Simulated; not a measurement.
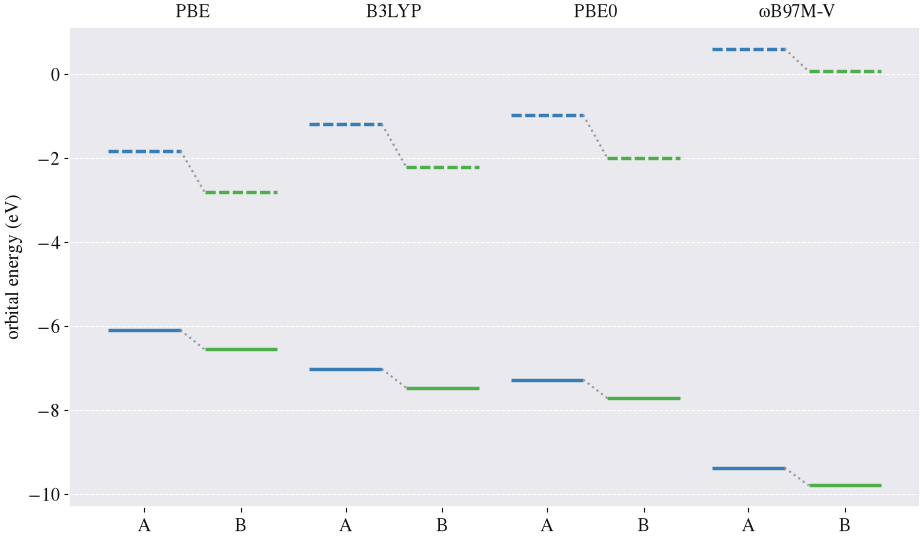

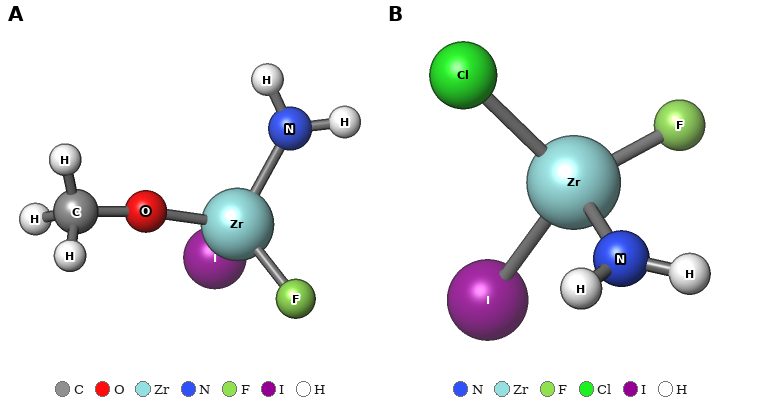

One change: A, CH₅FINOZr (SMILES C[O][Zr@@]([NH2])([F])[I]), becomes B, ZrNH₂IClF (SMILES [NH2][Zr@]([F])([Cl])[I]). CH₃O (bound through O) on Zr is replaced by Cl. HOMO (solid) and LUMO (dashed) computed in def2-TZVPP at PBE0-D4/def2-TZVP geometries, both minima by their frequencies, gas phase. Empty levels above zero depend strongly on the basis.

Question: What does the change do to HOMO and LUMO?

Answer: PBE: the HOMO falls by 0.46 eV, the LUMO falls by 0.98 eV, and the separation goes from 4.27 to 3.75 eV. B3LYP: the HOMO falls by 0.44 eV, the LUMO falls by 1.01 eV, and the separation goes from 5.83 to 5.26 eV. PBE0: the HOMO falls by 0.45 eV, the LUMO falls by 1.03 eV, and the separation goes from 6.30 to 5.72 eV. ωB97M-V: the HOMO falls by 0.42 eV, the LUMO falls by 0.54 eV, and the separation goes from 9.98 to 9.86 eV.

Question: Do the functionals agree on the effect?

Answer: They agree on the direction for both levels; the HOMO shift lies between −0.46 and −0.42 eV and the LUMO shift between −1.03 and −0.54 eV, while the separations themselves differ by up to 6.1 eV between functionals.

Known limits of this run: core potentials past krypton; spin-orbit coupling is left out, and with I it can shift these values; one conformer of each flexible molecule.
